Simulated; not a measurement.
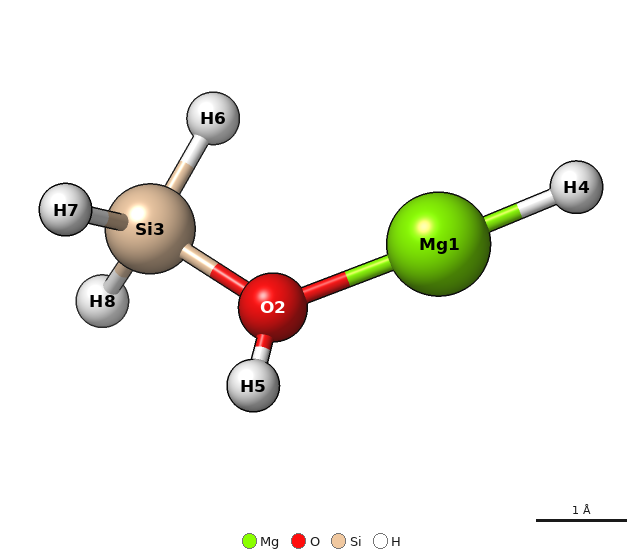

Atoms carry their numbers in the input. The species has charge +1 and is a spin singlet. The computed structure is the end point of a PBE0-D4/def2-TZVP optimisation. No frequency run is at hand to confirm it as a minimum.

Give the bond lengths.

| bond | length (Å) |
| --- | --- |
| Mg1–O2 | 1.975 |
| Mg1–H4 | 1.660 |
| O2–Si3 | 1.749 |
| O2–H5 | 0.966 |
| Si3–H6 | 1.481 |
| Si3–H7 | 1.473 |
| Si3–H8 | 1.473 |

Cost: the PBE0-D4/def2-TZVP relaxation behind this (8 atoms in its input) took 20 s of wall time on 2 threads of Arm Neoverse V2. The host was shared, and the program was a development build.
